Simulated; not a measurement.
Run report: SiNH$_{7}$, molecular dynamics (part 1 of 4)

The run: molecular dynamics of SiNH$_{7}$. Method and program: RKS PBE0-D4/def2-SVP.

It belongs to a series of runs on one base structure; here: dynamics from the highest image of the converged band. Figures and captions count atoms from 1; the log counts them from 0 in places.

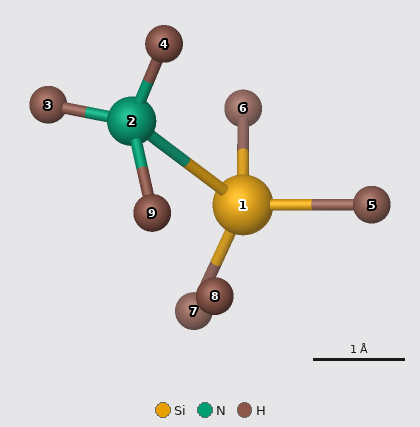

Figure 1. The input geometry (ball-and-stick view, seen at a tilt; atoms are numbered from 1 in the order of the input). Bond lengths as drawn: H–N 1.02 to 1.20 Å, H–Si 1.49 to 1.53 Å and N–Si 1.90 Å.

### Input
```yaml
crystal:
  periodic: [false, false, false]
  atoms:
    - { symbol: Si, position_ang: [0.06085, -0.069268, 0.111233] }
    - { symbol: "N", position_ang: [0.161078, -0.259323, 2.000553] }
    - { symbol: H, position_ang: [-0.7255, -0.331994, 2.5048] }
    - { symbol: H, position_ang: [0.75954, 0.422562, 2.471333] }
    - { symbol: H, position_ang: [1.304141, 0.349995, -0.597301] }
    - { symbol: H, position_ang: [-0.715144, 1.243789, 0.172426] }
    - { symbol: H, position_ang: [-0.90852, -0.96684, -0.578449] }
    - { symbol: H, position_ang: [0.999692, -1.652105, 0.522269] }
    - { symbol: H, position_ang: [0.713064, -1.239015, 1.572635] }
basis:
  gaussian: { orbitals: def2-SVP }
hamiltonian:
  xc: pbe0
  dispersion: d4
md:
  timestep: 0.5
  n_steps: 200
  ensemble: nve
  temperature: 300.0
  initial_velocities: maxwell_boltzmann
  seed: 10614
```

Command:
```bash
dft run input.yaml --threads 1 --pin off --max-ram 2048MiB --backend cpu --events-out ev --progress --plain --runs-dir out
```

### The program's output
```
Engine: dft, x86_64-unknown-linux-gnu
Functional definition: PBE0
  parameter a = 0.25
  parameter kappa = 0.804
  parameter beta = 0.06672455060314922
  exchange = (1 - a)*pbe_x(kappa = kappa, mu = beta*pi^2/3) + a*exact_x
  correlation = pbe_c(beta = beta)
720 factors; integrals over basis functions are off by at most 3.6e-4 eV
mean field evaluation 1: about -9467.3661 eV, gradient 3.9e1 eV
mean field evaluation 2: about -9464.4862 eV, gradient 5.3e1 eV
mean field evaluation 4: about -9470.4482 eV, gradient 7.0e-1 eV
mean field evaluation 8: about -9470.4505 eV, gradient 4.7e-3 eV
mean field -9470.45054323 eV, -348.0326381618 hartree, gradient 2.4e-5 eV, S^2 0.000000; 0 other end points of the search recorded, 0 dependent functions left out
the calculation of the forces begins
reference -9470.45056813 eV, -348.0326390767 hartree; 14, 14 occupied and 53, 53 virtual orbitals, 720 factors
md step     0: t =     0.00 fs  T =   300.0 K  F+E_penalty+E_count = -9470.55857727 eV  E_kin = 0.271446 eV  conserved = -9470.28713127 eV  (21 SCF iters)
these checks for a lower state are left out or cut short: starts, cluster_reference, orbital_swaps, neighbouring_geometries, increment
720 factors; integrals over basis functions are off by at most 3.5e-4 eV
mean field evaluation 16: about -9470.4430 eV, gradient 2.8e-2 eV
mean field -9470.44301982 eV, -348.0323616814 hartree, gradient 2.4e-5 eV, S^2 0.000000; 0 other end points of the search recorded, 0 dependent functions left out
the calculation of the forces begins
reference -9470.44304467 eV, -348.0323625949 hartree; 14, 14 occupied and 53, 53 virtual orbitals, 720 factors
md step     1: t =     0.50 fs  T =   292.3 K  F+E_penalty+E_count = -9470.55147073 eV  E_kin = 0.264457 eV  conserved = -9470.28701364 eV  (22 SCF iters, 3 dispersion substeps)
[... from here on the SCF iterations and repeated set-up lines of each step are left out, up to the last step ...]
md step     2: t =     1.00 fs  T =   271.5 K  F+E_penalty+E_count = -9470.53232739 eV  E_kin = 0.245620 eV  conserved = -9470.28670743 eV  (22 SCF iters, 3 dispersion substeps)
md step     3: t =     1.50 fs  T =   242.7 K  F+E_penalty+E_count = -9470.50593138 eV  E_kin = 0.219604 eV  conserved = -9470.28632698 eV  (22 SCF iters, 3 dispersion substeps)
md step     4: t =     2.00 fs  T =   212.4 K  F+E_penalty+E_count = -9470.47821282 eV  E_kin = 0.192198 eV  conserved = -9470.28601470 eV  (22 SCF iters, 3 dispersion substeps)
md step     5: t =     2.50 fs  T =   185.9 K  F+E_penalty+E_count = -9470.45405855 eV  E_kin = 0.168187 eV  conserved = -9470.28587134 eV  (22 SCF iters, 3 dispersion substeps)
md step     6: t =     3.00 fs  T =   165.6 K  F+E_penalty+E_count = -9470.43574834 eV  E_kin = 0.149838 eV  conserved = -9470.28591057 eV  (22 SCF iters, 3 dispersion substeps)
md step     7: t =     3.50 fs  T =   151.0 K  F+E_penalty+E_count = -9470.42273224 eV  E_kin = 0.136671 eV  conserved = -9470.28606099 eV  (22 SCF iters, 3 dispersion substeps)
md step     8: t =     4.00 fs  T =   139.8 K  F+E_penalty+E_count = -9470.41270526 eV  E_kin = 0.126489 eV  conserved = -9470.28621671 eV  (22 SCF iters, 3 dispersion substeps)
md step     9: t =     4.50 fs  T =   129.3 K  F+E_penalty+E_count = -9470.40324673 eV  E_kin = 0.116956 eV  conserved = -9470.28629060 eV  (22 SCF iters, 3 dispersion substeps)
md step    10: t =     5.00 fs  T =   118.2 K  F+E_penalty+E_count = -9470.39319495 eV  E_kin = 0.106950 eV  conserved = -9470.28624512 eV  (22 SCF iters, 3 dispersion substeps)
md step    11: t =     5.50 fs  T =   107.4 K  F+E_penalty+E_count = -9470.38325064 eV  E_kin = 0.097150 eV  conserved = -9470.28610017 eV  (22 SCF iters, 3 dispersion substeps)
md step    12: t =     6.00 fs  T =    99.2 K  F+E_penalty+E_count = -9470.37566450 eV  E_kin = 0.089739 eV  conserved = -9470.28592523 eV  (22 SCF iters, 3 dispersion substeps)
md step    13: t =     6.50 fs  T =    96.5 K  F+E_penalty+E_count = -9470.37313179 eV  E_kin = 0.087314 eV  conserved = -9470.28581749 eV  (23 SCF iters, 3 dispersion substeps)
md step    14: t =     7.00 fs  T =   101.1 K  F+E_penalty+E_count = -9470.37728953 eV  E_kin = 0.091435 eV  conserved = -9470.28585456 eV  (22 SCF iters, 3 dispersion substeps)
md step    15: t =     7.50 fs  T =   112.2 K  F+E_penalty+E_count = -9470.38752558 eV  E_kin = 0.101477 eV  conserved = -9470.28604894 eV  (22 SCF iters, 3 dispersion substeps)
md step    16: t =     8.00 fs  T =   126.5 K  F+E_penalty+E_count = -9470.40080171 eV  E_kin = 0.114470 eV  conserved = -9470.28633135 eV  (22 SCF iters, 3 dispersion substeps)
md step    17: t =     8.50 fs  T =   139.4 K  F+E_penalty+E_count = -9470.41272094 eV  E_kin = 0.126138 eV  conserved = -9470.28658344 eV  (22 SCF iters, 3 dispersion substeps)
md step    18: t =     9.00 fs  T =   146.6 K  F+E_penalty+E_count = -9470.41935931 eV  E_kin = 0.132665 eV  conserved = -9470.28669381 eV  (22 SCF iters, 3 dispersion substeps)
md step    19: t =     9.50 fs  T =   146.3 K  F+E_penalty+E_count = -9470.41899499 eV  E_kin = 0.132387 eV  conserved = -9470.28660801 eV  (22 SCF iters, 3 dispersion substeps)
md step    20: t =    10.00 fs  T =   139.9 K  F+E_penalty+E_count = -9470.41296399 eV  E_kin = 0.126616 eV  conserved = -9470.28634844 eV  (22 SCF iters, 3 dispersion substeps)
md step    21: t =    10.50 fs  T =   131.8 K  F+E_penalty+E_count = -9470.40529096 eV  E_kin = 0.119279 eV  conserved = -9470.28601161 eV  (22 SCF iters, 3 dispersion substeps)
md step    22: t =    11.00 fs  T =   127.6 K  F+E_penalty+E_count = -9470.40119774 eV  E_kin = 0.115471 eV  conserved = -9470.28572644 eV  (22 SCF iters, 3 dispersion substeps)
md step    23: t =    11.50 fs  T =   132.1 K  F+E_penalty+E_count = -9470.40510528 eV  E_kin = 0.119509 eV  conserved = -9470.28559581 eV  (22 SCF iters, 3 dispersion substeps)
md step    24: t =    12.00 fs  T =   147.4 K  F+E_penalty+E_count = -9470.41905122 eV  E_kin = 0.133408 eV  conserved = -9470.28564346 eV  (22 SCF iters, 3 dispersion substeps)
md step    25: t =    12.50 fs  T =   173.0 K  F+E_penalty+E_count = -9470.44231966 eV  E_kin = 0.156515 eV  conserved = -9470.28580503 eV  (22 SCF iters, 3 dispersion substeps)
md step    26: t =    13.00 fs  T =   206.1 K  F+E_penalty+E_count = -9470.47241863 eV  E_kin = 0.186448 eV  conserved = -9470.28597096 eV  (22 SCF iters, 3 dispersion substeps)
md step    27: t =    13.50 fs  T =   244.0 K  F+E_penalty+E_count = -9470.50679326 eV  E_kin = 0.220751 eV  conserved = -9470.28604231 eV  (22 SCF iters, 3 dispersion substeps)
md step    28: t =    14.00 fs  T =   285.6 K  F+E_penalty+E_count = -9470.54439437 eV  E_kin = 0.258419 eV  conserved = -9470.28597576 eV  (22 SCF iters, 3 dispersion substeps)
md step    29: t =    14.50 fs  T =   332.2 K  F+E_penalty+E_count = -9470.58638996 eV  E_kin = 0.300584 eV  conserved = -9470.28580601 eV  (22 SCF iters, 3 dispersion substeps)
md step    30: t =    15.00 fs  T =   386.7 K  F+E_penalty+E_count = -9470.63558403 eV  E_kin = 0.349927 eV  conserved = -9470.28565719 eV  (22 SCF iters, 3 dispersion substeps)
md step    31: t =    15.50 fs  T =   451.7 K  F+E_penalty+E_count = -9470.69441329 eV  E_kin = 0.408685 eV  conserved = -9470.28572877 eV  (22 SCF iters, 3 dispersion substeps)
md step    32: t =    16.00 fs  T =   525.9 K  F+E_penalty+E_count = -9470.76209627 eV  E_kin = 0.475851 eV  conserved = -9470.28624494 eV  (21 SCF iters, 3 dispersion substeps)
md step    33: t =    16.50 fs  T =   600.3 K  F+E_penalty+E_count = -9470.83046455 eV  E_kin = 0.543189 eV  conserved = -9470.28727600 eV  (22 SCF iters, 3 dispersion substeps)
md step    34: t =    17.00 fs  T =   665.7 K  F+E_penalty+E_count = -9470.89095635 eV  E_kin = 0.602304 eV  conserved = -9470.28865208 eV  (22 SCF iters, 3 dispersion substeps)
md step    35: t =    17.50 fs  T =   709.4 K  F+E_penalty+E_count = -9470.93141085 eV  E_kin = 0.641894 eV  conserved = -9470.28951643 eV  (22 SCF iters, 3 dispersion substeps)
md step    36: t =    18.00 fs  T =   724.0 K  F+E_penalty+E_count = -9470.94333574 eV  E_kin = 0.655079 eV  conserved = -9470.28825663 eV  (21 SCF iters, 3 dispersion substeps)
md step    37: t =    18.50 fs  T =   737.4 K  F+E_penalty+E_count = -9470.95216037 eV  E_kin = 0.667173 eV  conserved = -9470.28498749 eV  (21 SCF iters, 3 dispersion substeps)
md step    38: t =    19.00 fs  T =   801.2 K  F+E_penalty+E_count = -9471.00824404 eV  E_kin = 0.724974 eV  conserved = -9470.28326973 eV  (22 SCF iters, 3 dispersion substeps)
md step    39: t =    19.50 fs  T =   939.5 K  F+E_penalty+E_count = -9471.13579079 eV  E_kin = 0.850047 eV  conserved = -9470.28574394 eV  (22 SCF iters, 3 dispersion substeps)
md step    40: t =    20.00 fs  T =  1115.2 K  F+E_penalty+E_count = -9471.29857961 eV  E_kin = 1.009076 eV  conserved = -9470.28950322 eV  (22 SCF iters, 3 dispersion substeps)
md step    41: t =    20.50 fs  T =  1268.5 K  F+E_penalty+E_count = -9471.43881917 eV  E_kin = 1.147802 eV  conserved = -9470.29101757 eV  (22 SCF iters, 3 dispersion substeps)
md step    42: t =    21.00 fs  T =  1368.5 K  F+E_penalty+E_count = -9471.52850149 eV  E_kin = 1.238252 eV  conserved = -9470.29024912 eV  (22 SCF iters, 3 dispersion substeps)
md step    43: t =    21.50 fs  T =  1422.7 K  F+E_penalty+E_count = -9471.57608463 eV  E_kin = 1.287331 eV  conserved = -9470.28875357 eV  (22 SCF iters, 3 dispersion substeps)
md step    44: t =    22.00 fs  T =  1452.8 K  F+E_penalty+E_count = -9471.60221299 eV  E_kin = 1.314567 eV  conserved = -9470.28764591 eV  (22 SCF iters, 3 dispersion substeps)
md step    45: t =    22.50 fs  T =  1471.6 K  F+E_penalty+E_count = -9471.61800446 eV  E_kin = 1.331566 eV  conserved = -9470.28643819 eV  (22 SCF iters, 3 dispersion substeps)
md step    46: t =    23.00 fs  T =  1499.5 K  F+E_penalty+E_count = -9471.64241176 eV  E_kin = 1.356748 eV  conserved = -9470.28566393 eV  (22 SCF iters, 3 dispersion substeps)
md step    47: t =    23.50 fs  T =  1551.5 K  F+E_penalty+E_count = -9471.68921320 eV  E_kin = 1.403859 eV  conserved = -9470.28535421 eV  (21 SCF iters, 3 dispersion substeps)
md step    48: t =    24.00 fs  T =  1632.5 K  F+E_penalty+E_count = -9471.76285410 eV  E_kin = 1.477152 eV  conserved = -9470.28570220 eV  (21 SCF iters, 3 dispersion substeps)
md step    49: t =    24.50 fs  T =  1733.3 K  F+E_penalty+E_count = -9471.85524050 eV  E_kin = 1.568340 eV  conserved = -9470.28690059 eV  (21 SCF iters, 3 dispersion substeps)
md step    50: t =    25.00 fs  T =  1836.9 K  F+E_penalty+E_count = -9471.95068979 eV  E_kin = 1.662076 eV  conserved = -9470.28861422 eV  (21 SCF iters, 3 dispersion substeps)
md step    51: t =    25.50 fs  T =  1919.3 K  F+E_penalty+E_count = -9472.02799243 eV  E_kin = 1.736590 eV  conserved = -9470.29140290 eV  (21 SCF iters, 3 dispersion substeps)
md step    52: t =    26.00 fs  T =  1938.9 K  F+E_penalty+E_count = -9472.04716010 eV  E_kin = 1.754323 eV  conserved = -9470.29283758 eV  (21 SCF iters, 3 dispersion substeps)
md step    53: t =    26.50 fs  T =  1884.7 K  F+E_penalty+E_count = -9471.99518066 eV  E_kin = 1.705330 eV  conserved = -9470.28985025 eV  (21 SCF iters, 3 dispersion substeps)
md step    54: t =    27.00 fs  T =  1814.5 K  F+E_penalty+E_count = -9471.92540348 eV  E_kin = 1.641807 eV  conserved = -9470.28359656 eV  (22 SCF iters, 3 dispersion substeps)
md step    55: t =    27.50 fs  T =  1820.5 K  F+E_penalty+E_count = -9471.92963298 eV  E_kin = 1.647215 eV  conserved = -9470.28241757 eV  (22 SCF iters, 3 dispersion substeps)
md step    56: t =    28.00 fs  T =  1918.3 K  F+E_penalty+E_count = -9472.02404461 eV  E_kin = 1.735703 eV  conserved = -9470.28834144 eV  (22 SCF iters, 3 dispersion substeps)
md step    57: t =    28.50 fs  T =  2023.2 K  F+E_penalty+E_count = -9472.12357564 eV  E_kin = 1.830646 eV  conserved = -9470.29293000 eV  (21 SCF iters, 3 dispersion substeps)
md step    58: t =    29.00 fs  T =  2057.0 K  F+E_penalty+E_count = -9472.15371627 eV  E_kin = 1.861252 eV  conserved = -9470.29246428 eV  (21 SCF iters, 3 dispersion substeps)
md step    59: t =    29.50 fs  T =  2014.1 K  F+E_penalty+E_count = -9472.11191676 eV  E_kin = 1.822380 eV  conserved = -9470.28953717 eV  (21 SCF iters, 3 dispersion substeps)
md step    60: t =    30.00 fs  T =  1936.2 K  F+E_penalty+E_count = -9472.03892080 eV  E_kin = 1.751887 eV  conserved = -9470.28703422 eV  (21 SCF iters, 3 dispersion substeps)
md step    61: t =    30.50 fs  T =  1861.7 K  F+E_penalty+E_count = -9471.97006826 eV  E_kin = 1.684527 eV  conserved = -9470.28554130 eV  (22 SCF iters, 3 dispersion substeps)
md step    62: t =    31.00 fs  T =  1813.1 K  F+E_penalty+E_count = -9471.92530950 eV  E_kin = 1.640547 eV  conserved = -9470.28476283 eV  (22 SCF iters, 3 dispersion substeps)
md step    63: t =    31.50 fs  T =  1805.6 K  F+E_penalty+E_count = -9471.91866742 eV  E_kin = 1.633778 eV  conserved = -9470.28488938 eV  (22 SCF iters, 3 dispersion substeps)
md step    64: t =    32.00 fs  T =  1837.5 K  F+E_penalty+E_count = -9471.94842979 eV  E_kin = 1.662609 eV  conserved = -9470.28582108 eV  (22 SCF iters, 3 dispersion substeps)
md step    65: t =    32.50 fs  T =  1891.0 K  F+E_penalty+E_count = -9471.99840671 eV  E_kin = 1.711042 eV  conserved = -9470.28736489 eV  (22 SCF iters, 3 dispersion substeps)
md step    66: t =    33.00 fs  T =  1943.8 K  F+E_penalty+E_count = -9472.04837044 eV  E_kin = 1.758813 eV  conserved = -9470.28955793 eV  (21 SCF iters, 3 dispersion substeps)
md step    67: t =    33.50 fs  T =  1962.1 K  F+E_penalty+E_count = -9472.06750535 eV  E_kin = 1.775366 eV  conserved = -9470.29213977 eV  (21 SCF iters, 3 dispersion substeps)
md step    68: t =    34.00 fs  T =  1909.1 K  F+E_penalty+E_count = -9472.01992952 eV  E_kin = 1.727418 eV  conserved = -9470.29251185 eV  (21 SCF iters, 3 dispersion substeps)
md step    69: t =    34.50 fs  T =  1792.8 K  F+E_penalty+E_count = -9471.91011638 eV  E_kin = 1.622197 eV  conserved = -9470.28791964 eV  (21 SCF iters, 3 dispersion substeps)
md step    70: t =    35.00 fs  T =  1693.4 K  F+E_penalty+E_count = -9471.81388727 eV  E_kin = 1.532255 eV  conserved = -9470.28163201 eV  (22 SCF iters, 3 dispersion substeps)
md step    71: t =    35.50 fs  T =  1701.0 K  F+E_penalty+E_count = -9471.82172588 eV  E_kin = 1.539075 eV  conserved = -9470.28265130 eV  (22 SCF iters, 3 dispersion substeps)
md step    72: t =    36.00 fs  T =  1800.7 K  F+E_penalty+E_count = -9471.91896924 eV  E_kin = 1.629293 eV  conserved = -9470.28967583 eV  (22 SCF iters, 3 dispersion substeps)
md step    73: t =    36.50 fs  T =  1889.0 K  F+E_penalty+E_count = -9472.00270542 eV  E_kin = 1.709161 eV  conserved = -9470.29354472 eV  (21 SCF iters, 3 dispersion substeps)
md step    74: t =    37.00 fs  T =  1894.4 K  F+E_penalty+E_count = -9472.00644915 eV  E_kin = 1.714112 eV  conserved = -9470.29233743 eV  (21 SCF iters, 3 dispersion substeps)
md step    75: t =    37.50 fs  T =  1823.5 K  F+E_penalty+E_count = -9471.93908607 eV  E_kin = 1.649936 eV  conserved = -9470.28915009 eV  (21 SCF iters, 3 dispersion substeps)
md step    76: t =    38.00 fs  T =  1723.6 K  F+E_penalty+E_count = -9471.84603827 eV  E_kin = 1.559572 eV  conserved = -9470.28646672 eV  (21 SCF iters, 3 dispersion substeps)
md step    77: t =    38.50 fs  T =  1637.0 K  F+E_penalty+E_count = -9471.76581524 eV  E_kin = 1.481201 eV  conserved = -9470.28461376 eV  (22 SCF iters, 3 dispersion substeps)
md step    78: t =    39.00 fs  T =  1593.4 K  F+E_penalty+E_count = -9471.72562285 eV  E_kin = 1.441754 eV  conserved = -9470.28386909 eV  (22 SCF iters, 3 dispersion substeps)
md step    79: t =    39.50 fs  T =  1607.4 K  F+E_penalty+E_count = -9471.73864161 eV  E_kin = 1.454373 eV  conserved = -9470.28426884 eV  (22 SCF iters, 3 dispersion substeps)
md step    80: t =    40.00 fs  T =  1671.6 K  F+E_penalty+E_count = -9471.79819792 eV  E_kin = 1.512469 eV  conserved = -9470.28572942 eV  (22 SCF iters, 3 dispersion substeps)
md step    81: t =    40.50 fs  T =  1760.7 K  F+E_penalty+E_count = -9471.88107027 eV  E_kin = 1.593133 eV  conserved = -9470.28793719 eV  (22 SCF iters, 3 dispersion substeps)
md step    82: t =    41.00 fs  T =  1839.8 K  F+E_penalty+E_count = -9471.95564396 eV  E_kin = 1.664723 eV  conserved = -9470.29092073 eV  (22 SCF iters, 3 dispersion substeps)
md step    83: t =    41.50 fs  T =  1862.4 K  F+E_penalty+E_count = -9471.97833187 eV  E_kin = 1.685094 eV  conserved = -9470.29323765 eV  (21 SCF iters, 3 dispersion substeps)
md step    84: t =    42.00 fs  T =  1800.3 K  F+E_penalty+E_count = -9471.92078755 eV  E_kin = 1.628975 eV  conserved = -9470.29181292 eV  (21 SCF iters, 3 dispersion substeps)
md step    85: t =    42.50 fs  T =  1690.8 K  F+E_penalty+E_count = -9471.81521909 eV  E_kin = 1.529894 eV  conserved = -9470.28532469 eV  (21 SCF iters, 3 dispersion substeps)
md step    86: t =    43.00 fs  T =  1636.8 K  F+E_penalty+E_count = -9471.76159764 eV  E_kin = 1.481025 eV  conserved = -9470.28057298 eV  (21 SCF iters, 3 dispersion substeps)
md step    87: t =    43.50 fs  T =  1704.6 K  F+E_penalty+E_count = -9471.82705186 eV  E_kin = 1.542346 eV  conserved = -9470.28470552 eV  (21 SCF iters, 3 dispersion substeps)
md step    88: t =    44.00 fs  T =  1836.7 K  F+E_penalty+E_count = -9471.95333434 eV  E_kin = 1.661883 eV  conserved = -9470.29145092 eV  (21 SCF iters, 3 dispersion substeps)
md step    89: t =    44.50 fs  T =  1927.6 K  F+E_penalty+E_count = -9472.03753379 eV  E_kin = 1.744126 eV  conserved = -9470.29340746 eV  (21 SCF iters, 3 dispersion substeps)
md step    90: t =    45.00 fs  T =  1931.9 K  F+E_penalty+E_count = -9472.03945159 eV  E_kin = 1.748028 eV  conserved = -9470.29142366 eV  (21 SCF iters, 3 dispersion substeps)
md step    91: t =    45.50 fs  T =  1870.8 K  F+E_penalty+E_count = -9471.98132926 eV  E_kin = 1.692761 eV  conserved = -9470.28856855 eV  (21 SCF iters, 3 dispersion substeps)
md step    92: t =    46.00 fs  T =  1788.0 K  F+E_penalty+E_count = -9471.90418801 eV  E_kin = 1.617829 eV  conserved = -9470.28635902 eV  (22 SCF iters, 3 dispersion substeps)
md step    93: t =    46.50 fs  T =  1719.4 K  F+E_penalty+E_count = -9471.84055470 eV  E_kin = 1.555718 eV  conserved = -9470.28483675 eV  (22 SCF iters, 3 dispersion substeps)
md step    94: t =    47.00 fs  T =  1691.4 K  F+E_penalty+E_count = -9471.81462853 eV  E_kin = 1.530430 eV  conserved = -9470.28419804 eV  (22 SCF iters, 3 dispersion substeps)
md step    95: t =    47.50 fs  T =  1715.6 K  F+E_penalty+E_count = -9471.83688105 eV  E_kin = 1.552304 eV  conserved = -9470.28457743 eV  (22 SCF iters, 3 dispersion substeps)
md step    96: t =    48.00 fs  T =  1784.2 K  F+E_penalty+E_count = -9471.90053685 eV  E_kin = 1.614411 eV  conserved = -9470.28612627 eV  (22 SCF iters, 3 dispersion substeps)
md step    97: t =    48.50 fs  T =  1871.4 K  F+E_penalty+E_count = -9471.98213694 eV  E_kin = 1.693303 eV  conserved = -9470.28883397 eV  (22 SCF iters, 3 dispersion substeps)
md step    98: t =    49.00 fs  T =  1933.6 K  F+E_penalty+E_count = -9472.04168089 eV  E_kin = 1.749545 eV  conserved = -9470.29213632 eV  (21 SCF iters, 3 dispersion substeps)
md step    99: t =    49.50 fs  T =  1922.3 K  F+E_penalty+E_count = -9472.03283337 eV  E_kin = 1.739293 eV  conserved = -9470.29354067 eV  (21 SCF iters, 3 dispersion substeps)
md step   100: t =    50.00 fs  T =  1828.5 K  F+E_penalty+E_count = -9471.94423261 eV  E_kin = 1.654442 eV  conserved = -9470.28979060 eV  (21 SCF iters, 3 dispersion substeps)
```

Run time: the PBE0-D4/def2-SVP dynamics run behind this (9 atoms in its input) took 4 min of wall time on one thread of Intel Xeon Platinum 8375C (Ice Lake), with a peak memory of 0.13 GiB. The host was shared with other jobs. The program was a development build.
